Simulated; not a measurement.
# TaAl2N3: one candidate of a structure search, part 2 of 4

Where does this trial cell of TaAl2N3 go when cell and atoms are let free?

DFT PBE, scalar-relativistic, plane waves, PAW. The steps go on from the part before.

### 4 Coarse relaxation

File input.yaml:

```yaml
crystal:
  lattice:
    - [3.35072842, 0.0, 0.0]
    - [-1.67536421, 2.90181593, 0.0]
    - [0.0, 0.0, 16.21937301]
  atoms:
    - { symbol: Ta, position: [0.0, 0.0, 0.0] }
    - { symbol: Ta, position: [0.0, 0.0, 0.5] }
    - { symbol: Al, position: [0.0, 0.0, 0.66666667] }
    - { symbol: Al, position: [0.0, 0.0, 0.33333333] }
    - { symbol: Al, position: [0.0, 0.0, 0.83333333] }
    - { symbol: Al, position: [0.0, 0.0, 0.16666667] }
    - { symbol: "N", position: [0.33333333, 0.66666667, 0.75] }
    - { symbol: "N", position: [0.33333333, 0.66666667, 0.08333333] }
    - { symbol: "N", position: [0.33333333, 0.66666667, 0.41666667] }
    - { symbol: "N", position: [0.66666667, 0.33333333, 0.91666667] }
    - { symbol: "N", position: [0.66666667, 0.33333333, 0.25] }
    - { symbol: "N", position: [0.66666667, 0.33333333, 0.58333333] }
basis:
  ecutwfc: 420
kpoints:
  mp_grid: { grid: [6, 6, 1] }
hamiltonian:
  xc: pbe
scf:
  occupations: { method: gaussian, width: 0.1 }
  lower_state_search: "off"
output:
  forces: true
  stress: true
  eigenvalues: true
relax:
  adjacent_minimum: "off"
  f_tol: 0.04
  max_steps: 70
  cell: { stress_tol: 0.4 }
```

On the command line:

```
$ dft run input.yaml --threads 1 --pin off --max-ram 2560MiB --backend cpu --events-out ev --progress --plain --runs-dir out
```

Standard output:

```text
Warning: RAYON_NUM_THREADS=1 ignored (pool sized by the plan → 1); use --threads N
Engine: dft, aarch64-unknown-linux-gnu
Pseudopotentials: kind: paw
Pseudopotential: Ta, paw, valence charge 13, recommended cutoff 420 eV (normal), Ta.paw
Pseudopotential: Al, paw, valence charge 3, recommended cutoff 420 eV (normal), Al.paw
Pseudopotential: N, paw, valence charge 5, recommended cutoff 420 eV (normal), N.paw
Functional definition: PBE
  parameter kappa = 0.804
  parameter beta = 0.06672455060314922
  exchange = pbe_x(kappa = kappa, mu = beta*pi^2/3)
  correlation = pbe_c(beta = beta)
Crystal: 12 atoms, lattice volume = 157.704 Å³
Basis set: ecut = 420 eV, 3103 PW (Γ), exchange–correlation on 48×48×240 points (8 copies of the dense FFT grid, shifted against one another)
Bands: 46, of which v1, the nominal top of the filled ones, is band 34 counted from 1 (33 counted from 0)
Symmetry: 24 space group operations
Space group: P63/mmc (ITA 194), of the structure as read, at distance tolerance 5.4e-5 Å
k-points: 7 of 36
Non-local potential: Ta, projectors of the file, l = 0: 3, l = 1: 2, l = 2: 2, l = 3: 1
Non-local potential: Al, projectors of the file, l = 0: 2, l = 1: 2, l = 2: 1
Non-local potential: N, projectors of the file, l = 0: 2, l = 1: 2, l = 2: 1
PAW form: soft (Blöchl's): semilocal exchange-correlation on the pseudo side does not see the compensation charge
PAW one-centre angular grid: Ta, 590 points (default); XC on 64 Gauss nodes
PAW one-centre angular grid: Al, 110 points (default); XC on 64 Gauss nodes
PAW one-centre angular grid: N, 110 points (default); XC on 64 Gauss nodes
Initial density: superposition of atomic densities (neutral atoms: chi_scale 0, normalization atom), corrected by the library's trained network
Initial wavefunctions: pseudopotential atomic-orbital guess
Functional: x = pbe(κ = 0.804, μ = 0.2195149727645171), c = pbe(β = 0.06672455060314922)
SCF iter   1: F=—  HF=-24321.453050 eV  |F-HF|=—  |Δ(HF+E_count)|=         —  Δρ=6.44e-3  dr2=1.65e-1  ethr=1.77e-3  ⟨swp⟩=6.7  Hψ=1385  notcnv=0
preconditioner: auto → Resta (q_TF=auto, 2.371 Å⁻¹)  ε∞=6.7  [insulator: Δε(μ)=0.232 eV  Ē_g=8.959 eV  σ=0.100 eV  W_gap=0.66  n_scr=42 (ndim 8)  ℏωp=21.3 eV  f_vac=0.000  D(μ)=3.03/eV (n_scr^D=8)  ε∞_Penn≈6.7]
SCF iter   2: F=—  HF=-24321.436342 eV  |F-HF|=—  |Δ(HF+E_count)|=   1.67e-2  Δρ=3.49e-3  dr2=5.40e-2  ethr=2.43e-4  ⟨swp⟩=1.0  Hψ=378  notcnv=0  defer=1
SCF iter   3: F=—  HF=-24321.427384 eV  |F-HF|=—  |Δ(HF+E_count)|=   8.96e-3  Δρ=6.45e-4  dr2=1.19e-3  ethr=7.93e-5  ⟨swp⟩=2.0  Hψ=377  notcnv=0  defer=1
SCF iter   4: F=—  HF=-24321.427134 eV  |F-HF|=—  |Δ(HF+E_count)|=   2.50e-4  Δρ=2.02e-4  dr2=8.12e-5  ethr=1.74e-6  ⟨swp⟩=2.3  Hψ=433  notcnv=0  defer=1
SCF iter   5: F=—  HF=-24321.427130 eV  |F-HF|=—  |Δ(HF+E_count)|=   4.23e-6  Δρ=5.91e-5  dr2=5.80e-6  ethr=1.19e-7  ⟨swp⟩=2.0  Hψ=433  notcnv=0  defer=12
SCF iter   6: F=—  HF=-24321.427129 eV  |F-HF|=—  |Δ(HF+E_count)|=   1.47e-7  Δρ=1.11e-5  dr2=2.67e-7  ethr=8.52e-9  ⟨swp⟩=2.0  Hψ=459  notcnv=0  defer=12
SCF iter   7: F=-24321.427130 eV  HF=-24321.427130 eV  |F-HF|=6.61e-9  |Δ(HF+E_count)|=   1.00e-7  Δρ=2.49e-6  dr2=1.27e-8  ethr=1.47e-10  ⟨swp⟩=10.7  Hψ=1383  notcnv=0
SCF 1 converged in 7 iterations: F = -24321.427130 eV  dr2 = 1.27e-8
relax step   1: F+E_penalty+E_count = -24321.42712960 eV  Δ(F+E_penalty+E_count) = +0.000e0 eV  max|allowed force component| = 4.960e-1 eV/Å  Δτ_max = 0.0000 Å  P = -37.154 GPa  Ω = 157.704 Å³  (7 SCF iters, dr2 threshold 1.00e-7 eV, accepted)
Crystal: 12 atoms, lattice volume = 139.236 Å³
Basis set: ecut = 420 eV, 2753 PW (Γ), exchange–correlation on 48×48×240 points (8 copies of the dense FFT grid, shifted against one another)
Initial density: handed on by an earlier stage of this run
Initial wavefunctions: those handed on with the density
iter 1 solved again at ethr=1.20e-3 eV; its pass at ethr=3.10e-3 eV (dr2=8.16e-1 eV) is discarded
SCF iter   1: F=—  HF=-24325.808319 eV  |F-HF|=—  |Δ(HF+E_count)|=         —  Δρ=1.48e-2  dr2=8.09e-1  ethr=1.20e-3  ⟨swp⟩=1.1  Hψ=1607  notcnv=0
preconditioner: auto → Resta (q_TF=auto, 2.421 Å⁻¹)  ε∞=6.1  [insulator: Δε(μ)=0.279 eV  Ē_g=10.033 eV  σ=0.100 eV  W_gap=0.77  n_scr=42 (ndim 8)  ℏωp=22.7 eV  f_vac=0.000  D(μ)=2.40/eV (n_scr^D=8)  ε∞_Penn≈6.1]
SCF iter   2: F=—  HF=-24325.663009 eV  |F-HF|=—  |Δ(HF+E_count)|=   1.45e-1  Δρ=6.15e-3  dr2=2.00e-1  ethr=1.19e-3  ⟨swp⟩=3.6  Hψ=510  notcnv=0
SCF iter   3: F=—  HF=-24325.624190 eV  |F-HF|=—  |Δ(HF+E_count)|=   3.88e-2  Δρ=1.44e-3  dr2=4.99e-3  ethr=2.95e-4  ⟨swp⟩=2.6  Hψ=487  notcnv=0  defer=3
SCF iter   4: F=—  HF=-24325.623565 eV  |F-HF|=—  |Δ(HF+E_count)|=   6.25e-4  Δρ=4.28e-4  dr2=3.57e-4  ethr=7.34e-6  ⟨swp⟩=1.9  Hψ=437  notcnv=0  defer=3
SCF iter   5: F=—  HF=-24325.623474 eV  |F-HF|=—  |Δ(HF+E_count)|=   9.10e-5  Δρ=7.95e-5  dr2=1.32e-5  ethr=5.25e-7  ⟨swp⟩=2.0  Hψ=418  notcnv=0  defer=3
SCF iter   6: F=-24325.623473 eV  HF=-24325.623473 eV  |F-HF|=4.78e-7  |Δ(HF+E_count)|=   8.91e-7  Δρ=1.78e-5  dr2=8.18e-7  ethr=1.76e-9  ⟨swp⟩=11.4  Hψ=1625  notcnv=0
the search or the solves at the SCF's close seem to have found levels that the self-consistency loop had missed (the run counts 2). By its estimate they hold under 1e-12 electrons; where the run keeps them, the occupations were computed again with them
SCF 2 converged in 6 iterations: F = -24325.623473 eV  dr2 = 8.18e-7
relax step   2: F+E_penalty+E_count = -24325.62347292 eV  Δ(F+E_penalty+E_count) = -4.196e0 eV  max|allowed force component| = 1.473e0 eV/Å  Δτ_max = 0.0158 Å  P = -28.227 GPa  Ω = 139.236 Å³  energy of the carried Pulay correction = +4.413e-2 eV  (6 SCF iters, dr2 threshold 1.20e-6 eV, accepted)
Crystal: 12 atoms, lattice volume = 123.239 Å³
Basis set: ecut = 420 eV, 2357 PW (Γ), exchange–correlation on 48×48×240 points (8 copies of the dense FFT grid, shifted against one another)
iter 1 solved again at ethr=8.36e-4 eV; its pass at ethr=3.10e-3 eV (dr2=5.69e-1 eV) is discarded
SCF iter   1: F=—  HF=-24329.021786 eV  |F-HF|=—  |Δ(HF+E_count)|=         —  Δρ=1.77e-2  dr2=5.64e-1  ethr=8.36e-4  ⟨swp⟩=1.9  Hψ=1841  notcnv=0
preconditioner: auto → Resta (q_TF=auto, 2.471 Å⁻¹)  ε∞=5.7  [insulator: Δε(μ)=0.174 eV  Ē_g=11.078 eV  σ=0.100 eV  W_gap=0.66  n_scr=30 (ndim 8)  ℏωp=24.1 eV  f_vac=0.000  D(μ)=2.24/eV (n_scr^D=8)  ε∞_Penn≈5.7]
SCF iter   2: F=—  HF=-24328.899734 eV  |F-HF|=—  |Δ(HF+E_count)|=   1.22e-1  Δρ=7.51e-3  dr2=1.20e-1  ethr=8.30e-4  ⟨swp⟩=3.6  Hψ=562  notcnv=0
SCF iter   3: F=—  HF=-24328.874568 eV  |F-HF|=—  |Δ(HF+E_count)|=   2.52e-2  Δρ=1.97e-3  dr2=5.13e-3  ethr=1.76e-4  ⟨swp⟩=2.6  Hψ=513  notcnv=0
SCF iter   4: F=—  HF=-24328.874404 eV  |F-HF|=—  |Δ(HF+E_count)|=   1.65e-4  Δρ=3.33e-4  dr2=1.52e-4  ethr=7.54e-6  ⟨swp⟩=2.3  Hψ=496  notcnv=0
SCF iter   5: F=—  HF=-24328.874369 eV  |F-HF|=—  |Δ(HF+E_count)|=   3.45e-5  Δρ=6.46e-5  dr2=5.95e-6  ethr=2.23e-7  ⟨swp⟩=2.0  Hψ=424  notcnv=0
SCF iter   6: F=-24328.874368 eV  HF=-24328.874369 eV  |F-HF|=6.41e-7  |Δ(HF+E_count)|=   4.17e-7  Δρ=2.29e-5  dr2=8.33e-7  ethr=1.76e-9  ⟨swp⟩=9.9  Hψ=1488  notcnv=0
the search or the solves at the SCF's close seem to have found levels that the self-consistency loop had missed (the run counts 2). By its estimate they hold under 1e-12 electrons; where the run keeps them, the occupations were computed again with them
SCF 3 converged in 6 iterations: F = -24328.874368 eV  dr2 = 8.33e-7
relax step   3: F+E_penalty+E_count = -24328.87436804 eV  Δ(F+E_penalty+E_count) = -3.251e0 eV  max|allowed force component| = 1.470e0 eV/Å  Δτ_max = 0.0925 Å  P = -14.694 GPa  Ω = 123.239 Å³  energy of the carried Pulay correction = +8.707e-2 eV  (6 SCF iters, dr2 threshold 1.20e-6 eV, accepted)
[... 12 lines left out ...]
relax step   4: F+E_penalty+E_count = -24330.05527638 eV  Δ(F+E_penalty+E_count) = -1.181e0 eV  max|allowed force component| = 2.437e-1 eV/Å  Δτ_max = 0.1278 Å  P = +4.704 GPa  Ω = 111.013 Å³  energy of the carried Pulay correction = +1.233e-1 eV  (6 SCF iters, dr2 threshold 1.20e-6 eV, accepted)
[... 12 lines left out ...]
relax step   5: F+E_penalty+E_count = -24330.09041320 eV  Δ(F+E_penalty+E_count) = -3.514e-2 eV  max|allowed force component| = 3.406e-1 eV/Å  Δτ_max = 0.0086 Å  P = +0.352 GPa  Ω = 112.938 Å³  energy of the carried Pulay correction = +1.174e-1 eV  (6 SCF iters, dr2 threshold 1.20e-6 eV, accepted)
[... 12 lines left out ...]
relax step   6: F+E_penalty+E_count = -24330.09737442 eV  Δ(F+E_penalty+E_count) = -6.961e-3 eV  max|allowed force component| = 1.630e-2 eV/Å  Δτ_max = 0.0083 Å  P = +0.039 GPa  Ω = 113.070 Å³  energy of the carried Pulay correction = +1.170e-1 eV  (6 SCF iters, dr2 threshold 1.20e-6 eV, accepted)
[... 12 lines left out ...]
relax step   7: F+E_penalty+E_count = -24330.07056322 eV  Δ(F+E_penalty+E_count) = +2.681e-2 eV  max|allowed force component| = 1.699e-2 eV/Å  Δτ_max = 0.0000 Å  P = -0.435 GPa  Ω = 113.070 Å³  stress off target by 4.89e-1 GPa  SCF on the basis re-selected at this cell (its energy is not comparable with the rows above)  (6 SCF iters)
[... 13 lines left out ...]
relax step   8: F+E_penalty+E_count = -24330.07150266 eV  Δ(F+E_penalty+E_count) = -9.394e-4 eV  max|allowed force component| = 3.761e-4 eV/Å  Δτ_max = 0.0012 Å  P = +0.005 GPa  Ω = 112.875 Å³  energy of the carried Pulay correction = +6.080e-4 eV  (6 SCF iters, dr2 threshold 5.97e-7 eV, accepted)
iter 1 solved again at ethr=8.48e-8 eV; its pass at ethr=3.10e-3 eV (dr2=5.76e-5 eV) is discarded
SCF iter   1: F=—  HF=-24330.070987 eV  |F-HF|=—  |Δ(HF+E_count)|=         —  Δρ=1.10e-5  dr2=2.13e-8  ethr=8.48e-8  ⟨swp⟩=3.1  Hψ=2344  notcnv=0
preconditioner: auto → none  [insulator: Δε(μ)=0.165 eV  Ē_g=11.653 eV  σ=0.100 eV  W_gap=0.62  n_scr=12 (ndim 8)  ℏωp=25.2 eV  f_vac=0.000  D(μ)=2.07/eV (n_scr^D=8)  ε∞_Penn≈5.7]
SCF iter   2: F=—  HF=-24330.070933 eV  |F-HF|=—  |Δ(HF+E_count)|=   5.43e-5  Δρ=5.10e-6  dr2=6.46e-9  ethr=3.14e-11  ⟨swp⟩=3.0  Hψ=689  notcnv=0
iter 3 did not close the SCF: its close was put off for the readings that it lacked (scf_convergence_deferred on its scf_iter line)
SCF iter   3: F=-24330.070933 eV  HF=-24330.070933 eV  |F-HF|=3.38e-9  |Δ(HF+E_count)|=   1.25e-8  Δρ=2.28e-6  dr2=7.42e-10  ethr=9.50e-12  ⟨swp⟩=2.0  Hψ=455  notcnv=0
iter 4 did not close the SCF: its close was put off for the readings that it lacked (scf_convergence_deferred on its scf_iter line)
SCF iter   4: F=-24330.070933 eV  HF=-24330.070933 eV  |F-HF|=4.00e-11  |Δ(HF+E_count)|=   3.48e-9  Δρ=2.95e-7  dr2=2.60e-11  ethr=1.09e-12  ⟨swp⟩=2.0  Hψ=503  notcnv=0
iter 5 did not close the SCF: its close was put off for the readings that it lacked (scf_convergence_deferred on its scf_iter line)
SCF iter   5: F=-24330.070933 eV  HF=-24330.070933 eV  |F-HF|=1.46e-11  |Δ(HF+E_count)|=  5.09e-11  Δρ=6.91e-8  dr2=3.79e-12  ethr=1.00e-12  ⟨swp⟩=1.0  Hψ=322  notcnv=0
iter 6 did not close the SCF: its close was put off for the readings that it lacked (scf_convergence_deferred on its scf_iter line)
SCF iter   6: F=-24330.070933 eV  HF=-24330.070933 eV  |F-HF|=2.18e-11  |Δ(HF+E_count)|=  1.09e-11  Δρ=2.39e-8  dr2=3.74e-13  ethr=1.00e-12  ⟨swp⟩=1.0  Hψ=322  notcnv=0
SCF iter   7: F=-24330.070933 eV  HF=-24330.070933 eV  |F-HF|=1.82e-11  |Δ(HF+E_count)|=  1.82e-11  Δρ=6.59e-9  dr2=2.76e-14  ethr=1.00e-12  ⟨swp⟩=2.0  Hψ=779  notcnv=0
SCF 9 converged in 7 iterations: F = -24330.070933 eV  dr2 = 2.76e-14
relax step   9: F+E_penalty+E_count = -24330.07093280 eV  Δ(F+E_penalty+E_count) = +5.699e-4 eV  max|allowed force component| = 3.764e-4 eV/Å  Δτ_max = 0.0000 Å  P = -0.003 GPa  Ω = 112.875 Å³  stress off target by 3.35e-3 GPa  SCF on the basis re-selected at this cell (its energy is not comparable with the rows above)  (7 SCF iters)
basis re-selected at this cell: Δ(F+E_penalty+E_count) = +5.699e-4 eV, ΔP = -0.007 GPa vs the last step (what re-selecting the basis moved, of the pressure what is left beyond the Pulay correction that the steps carried, after the strain that the cell walked since its last selection, with what the two solves' SCF thresholds leave and, on support functions, any second-order correction that the steps lacked; it is no measure of the basis error at this ecutwfc). This SCF's stress stands 3.35e-3 GPa from its target on what of the cell is left free (relax.cell.stress_tol is 4.00e-1 GPa) and its largest allowed force component is 3.76e-4 eV/Å (relax.f_tol is 4.00e-2 eV/Å): within both
SCF converged after 7 iterations
Free energy (F): -24330.070933 eV
Harris-Foulkes:  -24330.070933 eV  (|F-HF|=1.82e-11)
Internal energy: -24330.060598 eV  (E = F + TS)
E sigma→0 (E₀):  -24330.065766 eV
Entropy (-TS):   -0.010334 eV (-0.861 meV/atom)
Fermi energy:    14.909415 eV
--- Per-component energies (eV) ---
  E_band       = -49.448804
  E_kinetic    = 1642.364052
  E_local      = -3128.627800  (includes V_loc(G=0)·N_el)
  E_nonlocal   = 337.701615
  E_hartree    = 1228.115821
  E_xc         = -969.932449
  E_vxc        = -1000.762503  (∫ρ·V_xc dr)
  E_paw        = -19427.093527  (= ΣΔE_a)
  E_vpaw       = -356.356603  (= ΣTr[D̂ρ^β])
  E_aug_tail   = 0.000788  (compensation charges beyond the density's cutoff)
  E_ewald      = -4012.589099
  E_smearing   = -0.010334  (= −TS)
  E_closure    = -0.000000  (closes the sum)
  Σ components = -24330.070933   (vs F -24330.070933, Δ=0.00e0)
--- Forces (eV/Å), atoms counted from 1 ---
  atom   1  Ta     0.00000000     0.00000000     0.00000000
  atom   2  Ta     0.00000000    -0.00000000     0.00000000
  atom   3  Al    -0.00000000     0.00000000    -0.00037643
  atom   4  Al    -0.00000000    -0.00000000     0.00037643
  atom   5  Al    -0.00000000     0.00000000     0.00037643
  atom   6  Al     0.00000000    -0.00000000    -0.00037643
  atom   7  N      0.00000000     0.00000000     0.00000000
  atom   8  N     -0.00000000    -0.00000000     0.00023537
  atom   9  N      0.00000000    -0.00000000    -0.00023537
  atom  10  N      0.00000000     0.00000000    -0.00023537
  atom  11  N      0.00000000    -0.00000000     0.00000000
  atom  12  N     -0.00000000     0.00000000     0.00023537
  max |Σ_I F_I| component: 9.25e-18 eV/Å
--- Stress (GPa, compression-positive) ---
       -0.003348       0.000000       0.000000
        0.000000      -0.003348       0.000000
        0.000000       0.000000      -0.000985
  P = ⅓ Tr σ = -0.0026 GPa (-0.026 kbar)
--- Band table (eV; the first three rows and the last of 7) ---
  k-point 0: bands = ["-53.3444", "-53.3444", "-20.0697", "-20.0697", "-19.4019", "-19.4019", "-19.4019", "-19.4019", "-3.2132", "-2.8841", "-2.4286", "-1.4335", "-1.1833", "-0.3709", "5.6464", "7.0178", "7.2602", "9.9136", "10.3024", "11.4543", "11.4543", "11.4810", "11.4810", "12.7619", "12.8898", "12.8898", "13.1637", "13.1637", "13.2812", "13.2812", "13.5377", "13.5457", "13.5457", "14.5396", "15.9292", "15.9292", "15.9294", "15.9294", "18.4952", "19.2577", "19.2577", "19.2931", "19.2931", "19.3178", "19.5084", "19.8421"]
  k-point 1: bands = ["-53.3210", "-53.3210", "-20.0120", "-20.0120", "-19.7038", "-19.7037", "-19.4682", "-19.4682", "-2.7130", "-2.4566", "-1.9287", "-1.1951", "-0.7761", "-0.2158", "6.3384", "7.2490", "7.7023", "9.2593", "10.2028", "10.6455", "10.7740", "10.9034", "11.1075", "11.4212", "11.4888", "11.6186", "12.0678", "12.3088", "12.3514", "12.6062", "12.9361", "13.1928", "13.8645", "14.4711", "15.3843", "15.6971", "16.6678", "16.6818", "18.5176", "19.2274", "19.5178", "19.5789", "20.1842", "20.3981", "20.9085", "21.0355"]
  k-point 2: bands = ["-53.2739", "-53.2739", "-20.2716", "-20.2716", "-19.8939", "-19.8939", "-19.5978", "-19.5978", "-1.4553", "-1.3182", "-0.8771", "-0.5187", "-0.0322", "0.2280", "6.9881", "7.3867", "7.5115", "7.6540", "8.0302", "8.4596", "8.8579", "9.6469", "10.0918", "10.7408", "10.7634", "10.8733", "10.9996", "11.6616", "11.8440", "12.1564", "12.3391", "12.7424", "12.8540", "13.1744", "16.9419", "17.1086", "18.6876", "18.7029", "19.2850", "19.3181", "19.8299", "19.9761", "20.0934", "20.2078", "20.3399", "20.8115"]
  k-point 6: bands = ["-53.2384", "-53.2384", "-20.2006", "-20.2006", "-20.2006", "-20.2006", "-19.8051", "-19.8051", "0.0946", "0.0946", "0.1249", "0.1249", "0.3989", "0.3989", "6.8864", "7.3050", "7.6816", "7.7719", "7.7719", "7.9424", "7.9424", "8.5959", "8.5959", "8.7522", "9.1957", "9.6098", "9.6098", "9.9540", "11.0009", "11.0009", "11.1214", "11.1214", "15.8633", "15.8633", "16.0539", "16.0539", "18.3072", "18.3778", "19.9169", "19.9169", "19.9760", "19.9760", "20.1031", "20.8513", "22.9430", "23.0004"]
--- Relaxed structure (7 steps of the walk, 7 accepted, 2 SCFs on fresh bases) ---
  F+E_penalty+E_count = -24330.07093280 eV   max|allowed force component| = 3.764e-4 eV/Å   (the final SCF, on the basis selected at the relaxed cell)
  cell:  # Å, volume = 112.8746 Å³
    - [2.886763412219465, 0.0, 0.0]
    - [-1.4433817061097325, 2.500010449697506, 0.0]
    - [0.0, 0.0, 15.640229978642237]
  atoms:
    - { symbol: Ta, position: [-1.2893294049154975e-33, -2.0210531299950967e-34, 3.1664683843611953e-35] }
    - { symbol: Ta, position: [-1.151251326138281e-33, -1.9657449485585146e-34, 0.49999999999999994] }
    - { symbol: Al, position: [2.4025786129610208e-32, 4.273087052714724e-32, 0.6717838071020525] }
    - { symbol: Al, position: [-2.7120985056365817e-32, -4.281982451895774e-32, 0.3282161928979474] }
    - { symbol: Al, position: [2.1575702614302156e-32, 4.27474629815782e-32, 0.8282161928979471] }
    - { symbol: Al, position: [-2.0841494014002504e-32, -4.0012934311051205e-32, 0.1717838071020525] }
    - { symbol: N, position: [0.33333333333333326, 0.6666666666666665, 0.75] }
    - { symbol: N, position: [0.33333333333333326, 0.6666666666666665, 0.09716585768445703] }
    - { symbol: N, position: [0.33333333333333326, 0.6666666666666665, 0.402834142315543] }
    - { symbol: N, position: [0.6666666666666665, 0.33333333333333326, 0.9028341423155427] }
    - { symbol: N, position: [0.6666666666666665, 0.33333333333333326, 0.24999999999999997] }
    - { symbol: N, position: [0.6666666666666665, 0.33333333333333326, 0.597165857684457] }
```

Run time: 32 s. Hardware: 1 thread of Arm Neoverse V1, shared host; peak memory 0.41 GiB.

Step by step:

```
step  E - E(step 1) (eV/cell)  largest force component (eV/Å)  pressure (GPa)  volume (Å³)
   1                   0.0000                          0.4960          -37.15       157.70
   2                  -4.1963                          1.4734          -28.23       139.24
   3                  -7.4472                          1.4703          -14.69       123.24
   4                  -8.6281                          0.2437            4.70       111.01
   5                  -8.6633                          0.3406            0.35       112.94
   6                  -8.6702                          0.0163            0.04       113.07
   7                  -8.6434                          0.0170           -0.43       113.07
   8                  -8.6444                          0.0004            0.00       112.87
   9                  -8.6438                          0.0004            0.00       112.87
```

Step 1 is the start. Steps 7, 9 each repeat the geometry before them on a plane-wave basis chosen anew, so the energy can jump there without any move.

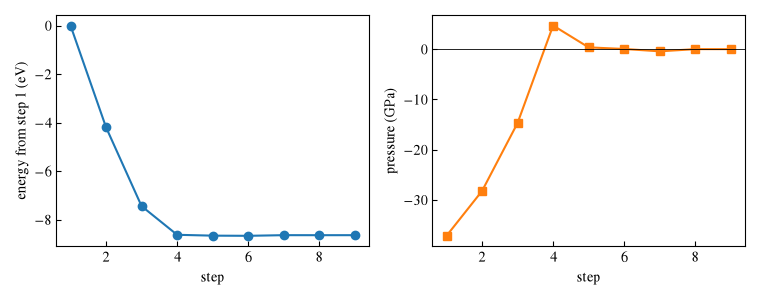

Energy and pressure along the relaxation.

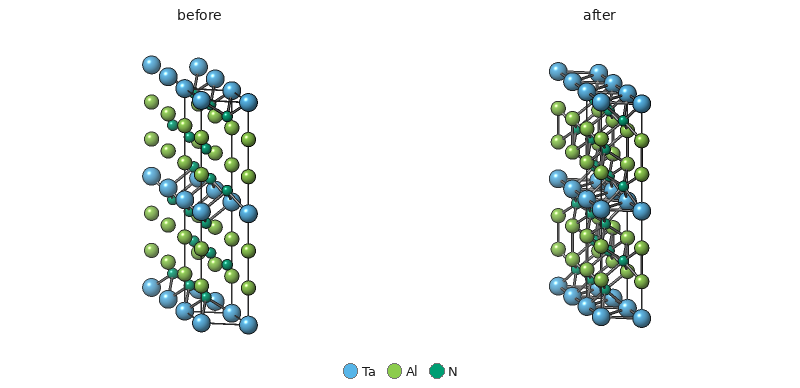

The structure before (left) and after (right) the relaxation, drawn at the same scale.

|  | before | after | change |
| --- | --- | --- | --- |
| a (Å) | 3.351 | 2.887 | -13.8 % |
| b (Å) | 3.351 | 2.887 | -13.8 % |
| c (Å) | 16.219 | 15.640 | -3.6 % |
| volume (Å³/atom) | 13.14 | 9.41 | -28.4 % |
| shortest distance (Å) | 2.360 | 2.035 | -13.8 % |
| space group (0.01 Å) | P6_3/mmc | P6_3/mmc | same |

Forces and stress were held to the start's 24 operations: a distortion of lower symmetry was not tested.

(Part 2 of 4 ends here.)
